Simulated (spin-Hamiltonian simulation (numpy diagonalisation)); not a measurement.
# Simulated EPR of a spin-3/2 vacancy

The curve is the simulated first-derivative EPR signal of a vacancy with spin 3/2 in a powder at 9.5 GHz. The parameters are chosen ones, not those of a real sample.

```
                    parameter                   value
              electron spin S                     3/2
              g along x, y, z  2.0029, 2.0029, 2.0029
                   D, E (MHz)            −14.8, −1.48
   A(¹³C) along x, y, z (MHz)        33.3, 33.3, 91.7
                     isotopes     natural (1.1 % ¹³C)
    microwave frequency (GHz)                     9.5
line width, peak to peak (mT)                     0.1
```

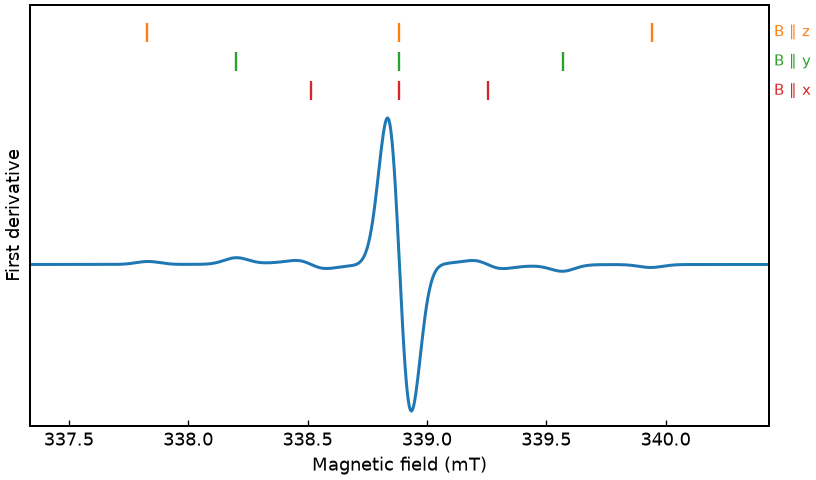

The marks above the curve show where single crystallites absorb with the field along the named axis, hyperfine splitting left out.

## Read from the plot

1. How does the size of D show in the marks for a field along z?

## Answers

1. The three marks are 1.1 mT apart. Their step is 2|D|/(g μ_B), so |D| = 14.8 MHz.
